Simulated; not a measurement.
**Run report: Yb₄EuB₂₃, single-point calculation**

System: Yb₄EuB₂₃ (defect cell, 28 atoms in the cell).
Method: DFT, PBE, plane waves, PAW.

The run did not end well. Figures and captions count atoms from 1; the log counts them from 0 in places.

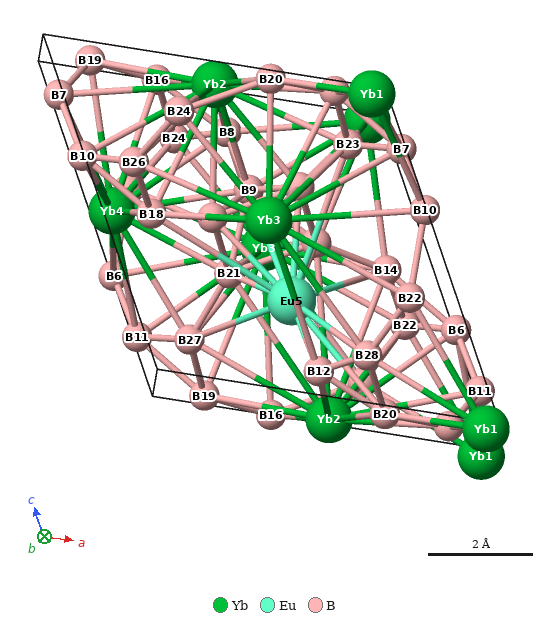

Figure 1. The structure (ball-and-stick view of the cell of the calculation, seen at an oblique angle; atoms are numbered from 1 in the order of the input). An atom can appear more than once, as a periodic image.

**Input**
```yaml
crystal:
  lattice:
    - [-4.1232500055, 4.1232500055, 4.1232500055]
    - [4.1232500055, -4.1232500055, 4.1232500055]
    - [4.1232500055, 4.1232500055, -4.1232500055]
  atoms:
    - { symbol: Yb, position: [-0.0496154043, -0.0267087314, -0.0267087314] }
    - { symbol: Yb, position: [0.5, 0.5229066728, -0.0267087314] }
    - { symbol: Yb, position: [0.5, -0.0267087314, 0.5229066728] }
    - { symbol: Yb, position: [0.0496154043, 0.5229066728, 0.5229066728] }
    - { symbol: Eu, position: [0.5, 0.3103419973, 0.3103419973], spin: 6.0 }
    - { symbol: B, position: [0.0, 0.8474274717, 0.3474274717] }
    - { symbol: B, position: [0.0, 0.3474274717, 0.8474274717] }
    - { symbol: B, position: [0.5, 0.8580308182, 0.8580308182] }
    - { symbol: B, position: [0.5, 0.6705643822, 0.6705643822] }
    - { symbol: B, position: [0.0, 0.1490435377, 0.6490435377] }
    - { symbol: B, position: [0.0, 0.6490435377, 0.1490435377] }
    - { symbol: B, position: [0.5, 0.0818571785, 0.0818571785] }
    - { symbol: B, position: [0.3464037205, 0.3858180925, 0.539414372] }
    - { symbol: B, position: [0.8476361253, 0.8490858872, 0.501449762] }
    - { symbol: B, position: [0.8546198483, 0.3516934276, -0.0029264207] }
    - { symbol: B, position: [0.3383632019, 0.8238924191, -0.0144707828] }
    - { symbol: B, position: [0.6535962795, 0.6930106516, 0.539414372] }
    - { symbol: B, position: [0.1523638747, 0.1538136367, 0.501449762] }
    - { symbol: B, position: [0.1453801517, 0.642453731, -0.0029264207] }
    - { symbol: B, position: [0.6616367981, 0.1471660153, -0.0144707828] }
    - { symbol: B, position: [0.3464037205, 0.539414372, 0.3858180925] }
    - { symbol: B, position: [0.8546198483, -0.0029264207, 0.3516934276] }
    - { symbol: B, position: [0.8476361253, 0.501449762, 0.8490858872] }
    - { symbol: B, position: [0.3383632019, -0.0144707828, 0.8238924191] }
    - { symbol: B, position: [0.6535962795, 0.539414372, 0.6930106516] }
    - { symbol: B, position: [0.1453801517, -0.0029264207, 0.642453731] }
    - { symbol: B, position: [0.1523638747, 0.501449762, 0.1538136367] }
    - { symbol: B, position: [0.6616367981, -0.0144707828, 0.1471660153] }
basis:
  ecutwfc: "450 eV"
  xc_grid: 2
kpoints:
  mp_grid: { grid: [4, 4, 4], shift: [0.5, 0.5, 0.5] }
hamiltonian:
  xc: pbe
scf:
  occupations: { method: gaussian, width: 0.05 }
  lower_state_search: "off"
output:
  forces: true
  eigenvalues: true
magnetization:
  spin_polarized: true
```

Hardware: 8 threads of Arm Neoverse V2, 24 GiB of memory available, shared host.

Launched with:
```bash
dft run input.yaml --threads 8 --pin off --max-ram 14336MiB --backend cpu --events-out ev --progress --plain --runs-dir out
```

**The program's output**
```
Engine: dft, aarch64-unknown-linux-gnu
Pseudopotentials: kind: paw
Pseudopotential: Yb, paw, valence charge 24, recommended cutoff 420 eV (normal), Yb.paw
Pseudopotential: Eu, paw, valence charge 17, recommended cutoff 420 eV (normal), Eu.paw
Pseudopotential: B, paw, valence charge 3, recommended cutoff 420 eV (normal), B.paw
Functional definition: PBE
  parameter kappa = 0.804
  parameter beta = 0.06672455060314922
  exchange = pbe_x(kappa = kappa, mu = beta*pi^2/3)
  correlation = pbe_c(beta = beta)
Crystal: 28 atoms, lattice volume = 280.401 Å³
Basis set: ecut = 450 eV, 6051 PW (Γ), exchange–correlation on 100×100×100 points (8 copies of the dense FFT grid, shifted against one another)
Bands: 122, of which v1, the nominal top of the filled ones, is band 91 counted from 1 (90 counted from 0)
Symmetry: 8 space group operations
Space group: I4mm (ITA 107), of the structure as read, at distance tolerance 6.5e-5 Å
Magnetic group: BNS 107.227 (UNI 887), of the structure as read, at distance tolerance 6.5e-5 Å
k-points: 11 of 64 (time reversal used)
Non-local potential: Yb, projectors of the file, l = 0: 3, l = 1: 2, l = 2: 2, l = 3: 3
Non-local potential: Eu, projectors of the file, l = 0: 3, l = 1: 2, l = 2: 2, l = 3: 3
Non-local potential: B, projectors of the file, l = 0: 2, l = 1: 2, l = 2: 1
PAW form: soft (Blöchl's): semilocal exchange-correlation on the pseudo side does not see the compensation charge
PAW one-centre angular grid: Yb, 590 points (default); XC on 64 Gauss nodes
PAW one-centre angular grid: Eu, 590 points (default); XC on 64 Gauss nodes
PAW one-centre angular grid: B, 110 points (default); XC on 64 Gauss nodes
Initial density: superposition of atomic densities (chi_scale 0.1, normalization cell)
Starting moments: Σ|m| = 6 μB on 1 of 28 sites
Initial wavefunctions: pseudopotential atomic-orbital guess
Functional: x = pbe(κ = 0.804, μ = 0.2195149727645171), c = pbe(β = 0.06672455060314922)
SCF iter   1: F=—  HF=-67581.831905 eV  |F-HF|=—  |Δ(HF+E_count)|=         —  Δρ=3.83e-1 (↑3.61e-1 ↓3.83e-1)  dr2=1.96e3  dr2_m=4.22e0  M=2.799 μB ∫|m|=3.195 μB  β_m=0.30  ethr=3.10e-3  ⟨swp⟩=7.1  Hψ=13122  notcnv=0  defer=23
preconditioner: auto → Kerker (q_TF=auto, 2.539 Å⁻¹)  [metal: Δε(μ)=0.001 eV  Ē_g=10.669 eV  σ=0.050 eV  W_gap=0.01  n_scr=78 (ndim 8)  ℏωp=29.1 eV  f_vac=0.000  D(μ)=252.12/eV (n_scr^D=9908)]
spin=Collinear: Kerker preconditioning applied to the charge; magnetization (m = ρ↑ − ρ↓) channel mixes plain (no charge-response kernel on spin).
SCF iter   2: F=—  HF=-67887.355804 eV  |F-HF|=—  |Δ(HF+E_count)|=    3.06e2  Δρ=3.25e-1 (↑3.25e-1 ↓2.22e-1)  dr2=8.82e2  dr2_m=1.18e1  M=0.575 μB ∫|m|=0.628 μB  β_m=0.30  ethr=3.10e-3  ⟨swp⟩=9.4  Hψ=11959  notcnv=0  defer=285
SCF iter   3: F=—  HF=-67604.861176 eV  |F-HF|=—  |Δ(HF+E_count)|=    2.82e2  Δρ=2.37e-1 (↑2.37e-1 ↓1.72e-1)  dr2=5.03e2  dr2_m=4.56e0  M=0.502 μB ∫|m|=0.619 μB  β_m=0.30  ethr=3.10e-3  ⟨swp⟩=5.2  Hψ=7356  notcnv=0  defer=501
SCF iter   4: F=—  HF=-69674.497797 eV  |F-HF|=—  |Δ(HF+E_count)|=    2.07e3  Δρ=9.93e-1 (↑9.73e-1 ↓9.93e-1)  dr2=1.19e4  dr2_m=1.53e0  M=0.463 μB ∫|m|=0.540 μB  β_m=0.30  ethr=3.10e-3  ⟨swp⟩=14.5  Hψ=23078  notcnv=1  defer=574
SCF iter   5: F=—  HF=-69037.981076 eV  |F-HF|=—  |Δ(HF+E_count)|=    6.37e2  Δρ=6.66e-1 (↑6.54e-1 ↓6.66e-1)  dr2=6.08e3  dr2_m=3.31e-1  M=0.060 μB ∫|m|=0.206 μB  β_m=0.30  ethr=3.10e-3  ⟨swp⟩=15.8  Hψ=23496  notcnv=0  defer=533
SCF iter   6: F=—  HF=-67692.440745 eV  |F-HF|=—  |Δ(HF+E_count)|=    1.35e3  Δρ=3.23e-1 (↑3.20e-1 ↓3.23e-1)  dr2=1.15e3  dr2_m=6.47e-2  M=0.143 μB ∫|m|=0.255 μB  β_m=0.30  ethr=3.10e-3  ⟨swp⟩=13.0  Hψ=15735  notcnv=0  defer=560
SCF iter   7: F=—  HF=-67795.437424 eV  |F-HF|=—  |Δ(HF+E_count)|=    1.03e2  Δρ=3.57e-1 (↑3.55e-1 ↓3.57e-1)  dr2=1.52e3  dr2_m=1.41e-2  M=0.287 μB ∫|m|=0.377 μB  β_m=0.30  ethr=3.10e-3  ⟨swp⟩=8.2  Hψ=8836  notcnv=0  defer=528
SCF iter   8: F=—  HF=-67699.461756 eV  |F-HF|=—  |Δ(HF+E_count)|=    9.60e1  Δρ=3.22e-1 (↑3.21e-1 ↓3.22e-1)  dr2=1.16e3  dr2_m=1.42e-2  M=0.096 μB ∫|m|=0.178 μB  β_m=0.30  ethr=3.10e-3  ⟨swp⟩=7.8  Hψ=8682  notcnv=0  defer=524
SCF iter   9: F=—  HF=-67697.471882 eV  |F-HF|=—  |Δ(HF+E_count)|=    1.99e0  Δρ=3.42e-1 (↑3.41e-1 ↓3.42e-1)  dr2=1.17e3  dr2_m=8.85e-3  M=0.059 μB ∫|m|=0.106 μB  β_m=0.30  ethr=3.10e-3  ⟨swp⟩=7.1  Hψ=5118  notcnv=1  defer=516
Mixer restart at iter 9: flushing history
spin-set hold released at iteration 9 (site moments contracting): the magnetisation degrees of freedom join the quasi-Newton model from the next iteration; the mixer history was flushed
SCF iter  10: F=—  HF=-67651.167776 eV  |F-HF|=—  |Δ(HF+E_count)|=    4.63e1  Δρ=1.88e-1 (↑1.88e-1 ↓1.87e-1)  dr2=5.46e2  dr2_m=6.02e-3  M=0.066 μB ∫|m|=0.092 μB  β_m=0.25  ethr=3.10e-3  ⟨swp⟩=14.6  Hψ=13827  notcnv=0  defer=634
SCF iter  11: F=—  HF=-67542.026532 eV  |F-HF|=—  |Δ(HF+E_count)|=    1.09e2  Δρ=1.41e-1 (↑1.40e-1 ↓1.41e-1)  dr2=3.05e2  dr2_m=4.44e-3  M=0.096 μB ∫|m|=0.132 μB  β_m=0.18  ethr=3.10e-3  ⟨swp⟩=10.5  Hψ=10809  notcnv=0  defer=652
SCF iter  12: F=—  HF=-67709.946313 eV  |F-HF|=—  |Δ(HF+E_count)|=    1.68e2  Δρ=3.26e-1 (↑3.23e-1 ↓3.26e-1)  dr2=1.16e3  dr2_m=7.17e-3  M=0.072 μB ∫|m|=0.120 μB  β_m=0.14  ethr=3.10e-3  ⟨swp⟩=9.5  Hψ=10877  notcnv=0  defer=546  recentre
SCF iter  13: F=—  HF=-67663.602065 eV  |F-HF|=—  |Δ(HF+E_count)|=    4.63e1  Δρ=3.14e-1 (↑3.12e-1 ↓3.14e-1)  dr2=1.20e3  dr2_m=4.59e-3  M=0.068 μB ∫|m|=0.114 μB  β_m=0.23  ethr=3.10e-3  ⟨swp⟩=6.5  Hψ=9002  notcnv=0  defer=503
SCF iter  14: F=—  HF=-67689.442706 eV  |F-HF|=—  |Δ(HF+E_count)|=    2.58e1  Δρ=3.08e-1 (↑3.07e-1 ↓3.08e-1)  dr2=1.13e3  dr2_m=3.00e-3  M=0.047 μB ∫|m|=0.100 μB  β_m=0.62  ethr=3.10e-3  ⟨swp⟩=6.5  Hψ=5399  notcnv=0  defer=510
SCF iter  15: F=—  HF=-67533.119785 eV  |F-HF|=—  |Δ(HF+E_count)|=    1.56e2  Δρ=1.84e-1 (↑1.84e-1 ↓1.84e-1)  dr2=4.35e2  dr2_m=2.82e-4  M=-0.007 μB ∫|m|=0.046 μB  β_m=0.81  ethr=3.10e-3  ⟨swp⟩=11.0  Hψ=10759  notcnv=0  defer=519
SCF iter  16: F=—  HF=-67554.307158 eV  |F-HF|=—  |Δ(HF+E_count)|=    2.12e1  Δρ=2.60e-1 (↑2.60e-1 ↓2.59e-1)  dr2=9.04e2  dr2_m=1.92e-2  M=-0.177 μB ∫|m|=0.224 μB  β_m=0.90  ethr=3.10e-3  ⟨swp⟩=6.0  Hψ=5970  notcnv=0  defer=491
SCF iter  17: F=—  HF=-67534.824107 eV  |F-HF|=—  |Δ(HF+E_count)|=    1.95e1  Δρ=2.25e-1 (↑2.25e-1 ↓2.13e-1)  dr2=6.56e2  dr2_m=2.67e-1  M=-0.765 μB ∫|m|=0.823 μB  β_m=0.67  ethr=3.10e-3  ⟨swp⟩=6.7  Hψ=6757  notcnv=0  defer=491
SCF iter  18: F=—  HF=-67529.433195 eV  |F-HF|=—  |Δ(HF+E_count)|=    5.39e0  Δρ=3.91e-2 (↑3.91e-2 ↓3.32e-2)  dr2=7.79e0  dr2_m=6.02e-2  M=0.089 μB ∫|m|=0.146 μB  β_m=0.57  ethr=3.10e-3  ⟨swp⟩=6.0  Hψ=6175  notcnv=0  defer=487
SCF iter  19: F=—  HF=-67543.665228 eV  |F-HF|=—  |Δ(HF+E_count)|=    1.42e1  Δρ=2.31e-1 (↑2.31e-1 ↓2.25e-1)  dr2=6.54e2  dr2_m=1.13e0  M=-1.700 μB ∫|m|=1.719 μB  β_m=0.16  ethr=3.10e-3  ⟨swp⟩=6.3  Hψ=8182  notcnv=0  defer=483  recentre
SCF iter  20: F=—  HF=-67528.898711 eV  |F-HF|=—  |Δ(HF+E_count)|=    1.48e1  Δρ=3.77e-2 (↑3.77e-2 ↓2.99e-2)  dr2=5.91e0  dr2_m=5.47e-1  M=0.518 μB ∫|m|=0.582 μB  β_m=0.36  ethr=3.10e-3  ⟨swp⟩=6.3  Hψ=5341  notcnv=1  defer=508
SCF iter  21: F=—  HF=-67539.748306 eV  |F-HF|=—  |Δ(HF+E_count)|=    1.08e1  Δρ=2.27e-1 (↑2.27e-1 ↓2.17e-1)  dr2=6.23e2  dr2_m=2.12e0  M=-2.207 μB ∫|m|=2.266 μB  β_m=0.15  ethr=3.10e-3  ⟨swp⟩=5.4  Hψ=5756  notcnv=0  defer=486  recentre
SCF iter  22: F=—  HF=-67537.206131 eV  |F-HF|=—  |Δ(HF+E_count)|=    2.54e0  Δρ=2.13e-1 (↑2.13e-1 ↓2.00e-1)  dr2=5.28e2  dr2_m=3.73e0  M=-3.155 μB ∫|m|=3.322 μB  β_m=0.20  ethr=3.10e-3  ⟨swp⟩=2.7  Hψ=3304  notcnv=0  defer=466
SCF iter  23: F=—  HF=-67533.058465 eV  |F-HF|=—  |Δ(HF+E_count)|=    4.15e0  Δρ=5.85e-2 (↑5.85e-2 ↓5.38e-2)  dr2=8.51e0  dr2_m=2.45e0  M=1.374 μB ∫|m|=1.541 μB  β_m=0.07  ethr=3.10e-3  ⟨swp⟩=6.8  Hψ=5179  notcnv=0  defer=573
SCF iter  24: F=—  HF=-67533.483654 eV  |F-HF|=—  |Δ(HF+E_count)|=   4.25e-1  Δρ=5.83e-2 (↑5.47e-2 ↓5.83e-2)  dr2=1.49e1  dr2_m=1.22e0  M=1.060 μB ∫|m|=1.271 μB  β_m=0.20  ethr=3.10e-3  ⟨swp⟩=5.6  Hψ=3802  notcnv=0  defer=556
SCF iter  25: F=—  HF=-67530.465752 eV  |F-HF|=—  |Δ(HF+E_count)|=    3.02e0  Δρ=5.08e-2 (↑4.73e-2 ↓5.08e-2)  dr2=9.29e0  dr2_m=1.42e0  M=1.146 μB ∫|m|=1.351 μB  β_m=0.19  ethr=3.10e-3  ⟨swp⟩=7.3  Hψ=3440  notcnv=0  defer=490
SCF iter  26: F=—  HF=-67528.372795 eV  |F-HF|=—  |Δ(HF+E_count)|=    2.09e0  Δρ=1.05e-1 (↑3.74e-2 ↓1.05e-1)  dr2=2.71e1  dr2_m=1.07e1  M=2.598 μB ∫|m|=3.005 μB  β_m=0.13  ethr=3.10e-3  ⟨swp⟩=6.5  Hψ=4247  notcnv=0  defer=502  recentre
SCF iter  27: F=—  HF=-67529.747714 eV  |F-HF|=—  |Δ(HF+E_count)|=    1.37e0  Δρ=4.74e-2 (↑4.74e-2 ↓4.51e-2)  dr2=7.62e0  dr2_m=1.68e0  M=1.368 μB ∫|m|=1.559 μB  β_m=0.40  ethr=3.10e-3  ⟨swp⟩=4.9  Hψ=3295  notcnv=0  defer=484
SCF iter  28: F=—  HF=-67528.542667 eV  |F-HF|=—  |Δ(HF+E_count)|=    1.21e0  Δρ=7.10e-2 (↑4.18e-2 ↓7.10e-2)  dr2=9.54e0  dr2_m=5.99e0  M=2.211 μB ∫|m|=2.599 μB  β_m=0.28  ethr=3.10e-3  ⟨swp⟩=3.6  Hψ=3313  notcnv=0  defer=481
SCF iter  29: F=—  HF=-67528.926006 eV  |F-HF|=—  |Δ(HF+E_count)|=   3.83e-1  Δρ=9.01e-2 (↑5.02e-2 ↓9.01e-2)  dr2=8.95e0  dr2_m=1.18e1  M=3.619 μB ∫|m|=3.912 μB  β_m=0.09  ethr=3.10e-3  ⟨swp⟩=4.4  Hψ=3095  notcnv=0  defer=483
SCF iter  30: F=—  HF=-67530.626822 eV  |F-HF|=—  |Δ(HF+E_count)|=    1.70e0  Δρ=4.70e-2 (↑4.70e-2 ↓3.99e-2)  dr2=1.52e1  dr2_m=1.09e0  M=1.707 μB ∫|m|=2.637 μB  β_m=0.46  ethr=3.10e-3  ⟨swp⟩=6.4  Hψ=5379  notcnv=0  defer=537
```

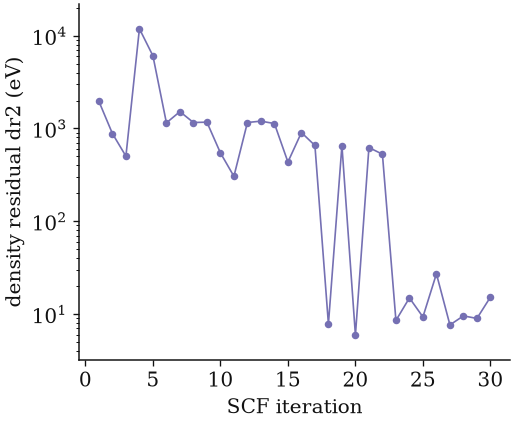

Figure 2. Convergence of the self-consistent field: density residual dr2 against the SCF iteration. The run ended after 30 iterations.

```
Error: SIGTERM received: cancelled by the caller after 30 completed SCF iterations
```

**What the run reported**

```csv
quantity,value
outcome,stopped at the time limit
wall time,69 s (CPU time 8.9 min)
peak memory,1.9 GiB
```

Settings chosen away from the usual ones: basis.ecutwfc set to 450 eV (from 420). The run was cut off by its time limit, so the output is incomplete.
